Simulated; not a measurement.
Geometry relaxation of C3H9AlBF (part 2 of 2)

The same run, continued: C3H9AlBF, SMILES CB[CH](F)[AlH][CH3]; RKS CAM-B3LYP/STO-3G. It belongs to a series of runs on one base structure; here: start relaxed.

Geometry of the input (Å):
```
C  -1.3140  -1.4620  -0.4246
B  -0.2666  -1.5395  0.7056
C  0.2507  -0.2509  1.4592
F  -0.6991  0.4830  1.9870
Al 1.3718  0.9022  0.2498
C  0.5015  1.8854  -1.2467
H  -2.2264  -0.8826  -0.0400
H  -1.6221  -2.4150  -0.7772
H  -0.9444  -0.8428  -1.2588
H  0.0985  -2.6074  1.0737
H  0.9282  -0.5847  2.3258
H  2.9536  1.0941  0.5470
H  0.6124  2.9876  -1.1439
H  -0.6123  1.6669  -1.2287
H  0.9464  1.5150  -2.1987
```

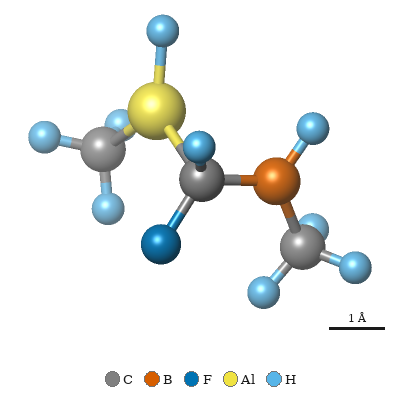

Figure 1. The geometry at step 14 of the log (ball-and-stick view, seen at a tilt).

Trajectory as extended XYZ (Å, eV, eV/Å), 14 of the 25 frames kept, from step=1 to step=25:
```
15
Properties=species:S:1:pos:R:3:forces:R:3 step=1 energy=-13077.09955
C    -1.3140   -1.4620   -0.4246   -1.4044   2.5047   0.5804
B    -0.2666   -1.5395    0.7056    0.5639  -0.4661   0.9277
C     0.2507   -0.2509    1.4592    5.6769  -3.6274  -1.5375
F    -0.6991    0.4830    1.9870   -5.1389   4.0157   2.2505
Al    1.3718    0.9022    0.2498    1.3597   0.5707  -0.3128
C     0.5015    1.8854   -1.2467   -0.5255  -1.0296   1.4087
H    -2.2264   -0.8826   -0.0400    1.2235  -0.9903  -0.5748
H    -1.6221   -2.4150   -0.7772   -0.5476  -1.1602  -0.6714
H    -0.9444   -0.8428   -1.2588   -0.0557  -0.2691  -0.0207
H     0.0985   -2.6074    1.0737    0.2836   0.4035  -0.4193
H     0.9282   -0.5847    2.3258   -0.3235   0.2255  -0.9426
H     2.9536    1.0941    0.5470   -2.2506  -0.3260  -0.4343
H     0.6124    2.9876   -1.1439    0.1533  -0.7441  -0.3464
H    -0.6123    1.6669   -1.2287    1.4903   0.2762  -0.3594
H     0.9464    1.5150   -2.1987   -0.5051   0.6163   0.4518
15
Properties=species:S:1:pos:R:3:forces:R:3 step=3 energy=-13078.17058
C    -1.3553   -1.4306   -0.3858    0.0793  -0.1019   0.0152
B    -0.1814   -1.4990    0.6714    0.0556   0.2167   0.5125
C     0.2587   -0.2249    1.4731   -0.2958  -0.6257  -0.2211
F    -0.8185    0.6466    1.8523    0.1473   0.0400  -0.1174
Al    1.3675    0.8353    0.2525   -0.3117  -0.0657   0.0482
C     0.5204    1.7898   -1.1566   -0.0025   0.0554  -0.1326
H    -2.2370   -0.9166    0.0135   -0.0259   0.0535   0.0818
H    -1.6694   -2.4089   -0.7679    0.0400   0.0498   0.0591
H    -1.0271   -0.8332   -1.2489   -0.0151  -0.0161  -0.0385
H     0.3989   -2.5152    0.8447    0.1096   0.3745  -0.2947
H     0.8597   -0.4838    2.3748   -0.1416   0.1260  -0.1246
H     2.8155    0.9743    0.5112    0.3776  -0.0302   0.0636
H     0.6850    2.8691   -1.0653    0.0109  -0.0184   0.0565
H    -0.5598    1.6356   -1.2013   -0.0508  -0.0138   0.0352
H     0.9210    1.5108   -2.1382    0.0230  -0.0442   0.0566
15
Properties=species:S:1:pos:R:3:forces:R:3 step=5 energy=-13078.30261
C    -1.4022   -1.4959   -0.3404   -0.0477  -0.0710   0.0105
B    -0.1583   -1.4785    0.6342    0.4697  -0.0796  -0.2697
C     0.1943   -0.2177    1.4349   -0.5798   0.0271   0.1653
F    -0.8878    0.6867    1.7158    0.2630  -0.1501  -0.1025
Al    1.3780    0.8025    0.2541    0.0965   0.0380   0.0876
C     0.5618    1.8226   -1.1230   -0.0086   0.0888  -0.0276
H    -2.2447   -0.9275    0.0726   -0.0214  -0.0252  -0.0168
H    -1.7471   -2.5064   -0.6017    0.0651   0.1492   0.0668
H    -1.1290   -0.9958   -1.2866   -0.0031  -0.1070   0.1257
H     0.6240   -2.3712    0.6180   -0.2720   0.3353   0.0000
H     0.7523   -0.4143    2.3708    0.1120  -0.0186   0.0239
H     2.8426    0.8962    0.5490   -0.0937  -0.0962  -0.0140
H     0.7950    2.8880   -1.0199    0.0363  -0.0284   0.0014
H    -0.5276    1.7382   -1.1386   -0.0124  -0.0590   0.0038
H     0.9268    1.5223   -2.1097   -0.0039  -0.0034  -0.0544
15
Properties=species:S:1:pos:R:3:forces:R:3 step=7 energy=-13078.35446
C    -1.4232   -1.5462   -0.3122   -0.0574  -0.0724  -0.2979
B    -0.1194   -1.4257    0.5647   -0.2535   0.2709   0.0203
C     0.1305   -0.1979    1.4307   -0.1756   0.0864   0.0926
F    -0.9746    0.6571    1.7115    0.0873  -0.1255   0.0170
Al    1.3603    0.8020    0.2668    0.0691   0.0505  -0.0200
C     0.6063    1.8718   -1.1126   -0.0206   0.0358  -0.0144
H    -2.2479   -0.9473    0.0954    0.0367  -0.0450  -0.0469
H    -1.7633   -2.5883   -0.4283    0.0984   0.2311   0.0437
H    -1.2210   -1.1675   -1.3341   -0.0674  -0.1329   0.2742
H     0.7381   -2.2027    0.4539    0.2454  -0.2283  -0.0371
H     0.7123   -0.3908    2.3560    0.0333   0.0173  -0.0240
H     2.8220    0.7789    0.5764   -0.0438  -0.0360  -0.0250
H     0.9096    2.9218   -1.0242   -0.0142  -0.0743  -0.0041
H    -0.4885    1.8478   -1.1120    0.0735   0.0061  -0.0075
H     0.9370    1.5362   -2.1024   -0.0113   0.0163   0.0291
15
Properties=species:S:1:pos:R:3:forces:R:3 step=8 energy=-13078.37088
C    -1.4294   -1.5645   -0.3089   -0.0573   0.0133  -0.2175
B    -0.1189   -1.3865    0.5442    0.0316  -0.0547   0.0779
C     0.0973   -0.1839    1.4477    0.0121   0.0068   0.0398
F    -1.0157    0.6307    1.7734    0.0129  -0.0377   0.0320
Al    1.3380    0.7972    0.2652    0.0485   0.0947  -0.0388
C     0.6243    1.8992   -1.1143   -0.0111  -0.0512   0.0375
H    -2.2629   -0.9580    0.0669    0.0411  -0.0567  -0.0105
H    -1.7448   -2.6167   -0.3481    0.0158   0.0974   0.0295
H    -1.2502   -1.2605   -1.3547   -0.0150  -0.0613   0.1266
H     0.7825   -2.1246    0.3915   -0.0333   0.0381  -0.0056
H     0.7190   -0.3805    2.3482   -0.0364   0.0303  -0.0494
H     2.7990    0.7031    0.5673   -0.0581  -0.0115  -0.0370
H     0.9615    2.9381   -1.0285   -0.0110  -0.0482   0.0120
H    -0.4706    1.9082   -1.1199    0.0701   0.0214  -0.0071
H     0.9492    1.5482   -2.1004   -0.0097   0.0193   0.0106
15
Properties=species:S:1:pos:R:3:forces:R:3 step=10 energy=-13078.37582
C    -1.4290   -1.5723   -0.3097   -0.0235   0.0152  -0.0969
B    -0.1233   -1.3842    0.5504    0.0058  -0.0147   0.0450
C     0.0923   -0.1792    1.4509    0.0224   0.0019  -0.0252
F    -1.0181    0.6319    1.7884    0.0078  -0.0228   0.0131
Al    1.3327    0.7897    0.2504    0.0038  -0.0042   0.0157
C     0.6248    1.9116   -1.1116    0.0001   0.0198  -0.0147
H    -2.2514   -0.9305    0.0272    0.0088  -0.0360  -0.0133
H    -1.7676   -2.6172   -0.2924    0.0129   0.0627   0.0189
H    -1.2329   -1.3329   -1.3668   -0.0101  -0.0330   0.0568
H     0.7802   -2.1180    0.3987   -0.0004   0.0087  -0.0030
H     0.7242   -0.3724    2.3436   -0.0101   0.0247  -0.0057
H     2.7950    0.6609    0.5255   -0.0327  -0.0032  -0.0217
H     0.9323    2.9544   -0.9759   -0.0078  -0.0291   0.0045
H    -0.4687    1.8975   -1.1482    0.0411   0.0041  -0.0046
H     0.9876    1.6100   -2.1010   -0.0181   0.0057   0.0311
15
Properties=species:S:1:pos:R:3:forces:R:3 step=12 energy=-13078.38150
C    -1.4198   -1.6008   -0.3137   -0.0255  -0.0067  -0.0479
B    -0.1275   -1.3877    0.5646   -0.0234  -0.0140   0.0062
C     0.0799   -0.1691    1.4462   -0.0011  -0.0038  -0.0255
F    -1.0296    0.6390    1.7850   -0.0155   0.0163  -0.0161
Al    1.3164    0.7669    0.2128    0.0287  -0.0346   0.0024
C     0.6248    1.9612   -1.0930    0.0320   0.0478  -0.0277
H    -2.2192   -0.8844   -0.0835    0.0708  -0.0704  -0.0339
H    -1.8134   -2.6175   -0.1631    0.0251   0.1007  -0.0158
H    -1.1861   -1.5212   -1.3880   -0.0413  -0.0170   0.1220
H     0.7779   -2.1232    0.4372    0.0042   0.0066  -0.0090
H     0.7265   -0.3344    2.3335    0.0094  -0.0111   0.0092
H     2.7795    0.5522    0.4201   -0.0301   0.0092  -0.0042
H     0.9216    2.9945   -0.8801   -0.0130  -0.0254  -0.0114
H    -0.4662    1.9456   -1.1575   -0.0093  -0.0028   0.0111
H     1.0134    1.7283   -2.0910   -0.0111   0.0052   0.0407
15
Properties=species:S:1:pos:R:3:forces:R:3 step=14 energy=-13078.38452
C    -1.4112   -1.6357   -0.3131   -0.0430  -0.0268  -0.1265
B    -0.1249   -1.4005    0.5664   -0.0083  -0.0475   0.0443
C     0.0699   -0.1614    1.4217    0.0262   0.0314  -0.0138
F    -1.0450    0.6547    1.7253    0.0096  -0.0166  -0.0076
Al    1.3184    0.7562    0.1879    0.0115   0.0128  -0.0499
C     0.6287    2.0099   -1.0667    0.0103  -0.0206   0.0470
H    -2.1789   -0.8643   -0.1682    0.0639  -0.0906  -0.0142
H    -1.8552   -2.6130   -0.0648    0.0432   0.1254  -0.0242
H    -1.1638   -1.6797   -1.3870   -0.0475  -0.0008   0.1583
H     0.7793   -2.1437    0.4712   -0.0221   0.0322  -0.0068
H     0.7064   -0.3051    2.3215   -0.0153  -0.0060  -0.0172
H     2.7788    0.4866    0.3489   -0.0422   0.0135   0.0048
H     0.9519    3.0295   -0.8305    0.0000  -0.0117  -0.0050
H    -0.4642    2.0184   -1.1040    0.0115   0.0012   0.0060
H     0.9880    1.7975   -2.0791    0.0021   0.0041   0.0048
15
Properties=species:S:1:pos:R:3:forces:R:3 step=16 energy=-13078.38650
C    -1.4100   -1.6526   -0.3119   -0.0011  -0.0055   0.0021
B    -0.1270   -1.4098    0.5693    0.0175  -0.0051  -0.0184
C     0.0674   -0.1582    1.4067    0.0087   0.0190  -0.0045
F    -1.0507    0.6582    1.6977   -0.0080   0.0015   0.0026
Al    1.3190    0.7562    0.1768    0.0013  -0.0172  -0.0041
C     0.6333    2.0285   -1.0573   -0.0061   0.0017   0.0062
H    -2.1690   -0.8725   -0.1906   -0.0047   0.0022  -0.0005
H    -1.8661   -2.6136   -0.0377   -0.0035  -0.0040   0.0036
H    -1.1617   -1.7304   -1.3791    0.0035  -0.0029  -0.0006
H     0.7773   -2.1526    0.4828   -0.0105   0.0038   0.0055
H     0.6981   -0.2942    2.3111    0.0010  -0.0031   0.0062
H     2.7763    0.4761    0.3340   -0.0086   0.0044  -0.0016
H     0.9808    3.0396   -0.8205    0.0008  -0.0002  -0.0037
H    -0.4597    2.0582   -1.0742    0.0120   0.0025   0.0001
H     0.9702    1.8162   -2.0775   -0.0024   0.0031   0.0071
15
Properties=species:S:1:pos:R:3:forces:R:3 step=18 energy=-13078.38736
C    -1.4089   -1.6755   -0.3094   -0.0190  -0.0209  -0.0110
B    -0.1277   -1.4166    0.5699    0.0029   0.0045  -0.0103
C     0.0611   -0.1525    1.3911   -0.0036   0.0111  -0.0003
F    -1.0615    0.6636    1.6672    0.0032  -0.0064   0.0009
Al    1.3182    0.7541    0.1636    0.0007   0.0003  -0.0025
C     0.6405    2.0547   -1.0453   -0.0143   0.0116  -0.0020
H    -2.1611   -0.8841   -0.2179    0.0117  -0.0149  -0.0054
H    -1.8759   -2.6217   -0.0004    0.0098   0.0247  -0.0097
H    -1.1583   -1.7957   -1.3728   -0.0055   0.0021   0.0305
H     0.7762   -2.1608    0.4991   -0.0009  -0.0002   0.0039
H     0.6856   -0.2789    2.3016    0.0005  -0.0006  -0.0008
H     2.7726    0.4521    0.3037   -0.0041  -0.0013  -0.0012
H     1.0154    3.0555   -0.8048   -0.0031  -0.0156  -0.0061
H    -0.4519    2.1097   -1.0424    0.0245   0.0005   0.0013
H     0.9540    1.8454   -2.0737   -0.0029   0.0050   0.0126
15
Properties=species:S:1:pos:R:3:forces:R:3 step=19 energy=-13078.38746
C    -1.4067   -1.7104   -0.3058   -0.0567  -0.0573  -0.0449
B    -0.1298   -1.4274    0.5723    0.0067   0.0279  -0.0272
C     0.0510   -0.1440    1.3678   -0.0140   0.0056   0.0060
F    -1.0788    0.6703    1.6231    0.0136  -0.0172   0.0017
Al    1.3161    0.7546    0.1462   -0.0006  -0.0063  -0.0178
C     0.6512    2.0945   -1.0275   -0.0396   0.0529  -0.0101
H    -2.1488   -0.9036   -0.2594    0.0433  -0.0655  -0.0121
H    -1.8896   -2.6337    0.0526    0.0349   0.0931  -0.0451
H    -1.1514   -1.8922   -1.3614   -0.0278   0.0220   0.1190
H     0.7755   -2.1712    0.5226    0.0024  -0.0042   0.0113
H     0.6671   -0.2557    2.2866   -0.0047  -0.0003  -0.0037
H     2.7648    0.4131    0.2580   -0.0154   0.0080  -0.0012
H     1.0718    3.0785   -0.7864   -0.0261  -0.0653  -0.0289
H    -0.4395    2.1912   -0.9910    0.0935  -0.0123   0.0026
H     0.9254    1.8852   -2.0682   -0.0095   0.0187   0.0505
15
Properties=species:S:1:pos:R:3:forces:R:3 step=21 energy=-13078.38807
C    -1.4080   -1.7097   -0.3045   -0.0007  -0.0052   0.0116
B    -0.1315   -1.4255    0.5735    0.0213   0.0231  -0.0413
C     0.0490   -0.1442    1.3709   -0.0191  -0.0030   0.0081
F    -1.0803    0.6679    1.6316    0.0053  -0.0022  -0.0007
Al    1.3129    0.7520    0.1449    0.0044   0.0143   0.0170
C     0.6527    2.0915   -1.0300    0.0015  -0.0071  -0.0044
H    -2.1553   -0.9110   -0.2524   -0.0043   0.0087   0.0057
H    -1.8845   -2.6373    0.0411   -0.0064  -0.0136   0.0055
H    -1.1515   -1.8775   -1.3587    0.0073  -0.0032  -0.0140
H     0.7785   -2.1635    0.5168   -0.0101  -0.0109   0.0158
H     0.6682   -0.2567    2.2870    0.0077   0.0037   0.0015
H     2.7621    0.4193    0.2648    0.0016  -0.0099  -0.0037
H     1.0772    3.0729   -0.7952    0.0071   0.0064   0.0084
H    -0.4349    2.1919   -0.9909   -0.0150   0.0032  -0.0010
H     0.9234    1.8792   -2.0694   -0.0006  -0.0045  -0.0084
15
Properties=species:S:1:pos:R:3:forces:R:3 step=23 energy=-13078.38844
C    -1.4069   -1.7291   -0.3028   -0.0029  -0.0025  -0.0169
B    -0.1311   -1.4277    0.5704   -0.0096  -0.0126   0.0244
C     0.0420   -0.1386    1.3584   -0.0058  -0.0050  -0.0087
F    -1.0916    0.6705    1.6097    0.0064  -0.0037  -0.0032
Al    1.3111    0.7541    0.1368    0.0059   0.0109   0.0042
C     0.6595    2.1137   -1.0208   -0.0074   0.0099  -0.0032
H    -2.1527   -0.9273   -0.2693    0.0068  -0.0115  -0.0021
H    -1.8855   -2.6478    0.0660    0.0088   0.0158  -0.0055
H    -1.1500   -1.9235   -1.3532   -0.0075   0.0043   0.0198
H     0.7769   -2.1693    0.5324    0.0008   0.0090  -0.0050
H     0.6577   -0.2443    2.2783   -0.0006   0.0000  -0.0044
H     2.7561    0.3970    0.2412   -0.0079   0.0012  -0.0041
H     1.1124    3.0843   -0.7904   -0.0077  -0.0197  -0.0076
H    -0.4253    2.2398   -0.9610    0.0249  -0.0036   0.0005
H     0.9056    1.8973   -2.0661   -0.0043   0.0076   0.0117
15
Properties=species:S:1:pos:R:3:forces:R:3 step=25 energy=-13078.38860
C    -1.4058   -1.7417   -0.3013    0.0030   0.0031   0.0037
B    -0.1329   -1.4306    0.5729    0.0013  -0.0011  -0.0025
C     0.0357   -0.1352    1.3515    0.0056  -0.0008  -0.0017
F    -1.1004    0.6719    1.5965   -0.0024   0.0021  -0.0005
Al    1.3083    0.7548    0.1320   -0.0016  -0.0005  -0.0029
C     0.6647    2.1267   -1.0151   -0.0043   0.0084  -0.0002
H    -2.1532   -0.9415   -0.2772   -0.0012   0.0019   0.0008
H    -1.8834   -2.6572    0.0746   -0.0021  -0.0046   0.0011
H    -1.1459   -1.9451   -1.3485    0.0016  -0.0002  -0.0043
H     0.7784   -2.1681    0.5396   -0.0026   0.0003   0.0019
H     0.6496   -0.2348    2.2733   -0.0011  -0.0002   0.0007
H     2.7502    0.3832    0.2259   -0.0013   0.0013   0.0007
H     1.1413    3.0877   -0.7941   -0.0056  -0.0109  -0.0047
H    -0.4159    2.2746   -0.9363    0.0141  -0.0017  -0.0007
H     0.8876    1.9047   -2.0644   -0.0032   0.0030   0.0088
```

Summary:

| quantity | value |
| --- | --- |
| outcome | converged |
| total energy | −13078.3887 eV |
| mean-field energy | −13078.3887 eV |
| largest force (length of the vector) at the end | 0.014 eV/Å |
| hardware | 1 thread of Arm Neoverse V1, 24 GiB of memory available, shared host |
| wall time | 86 s |
| peak memory | 0.14 GiB |
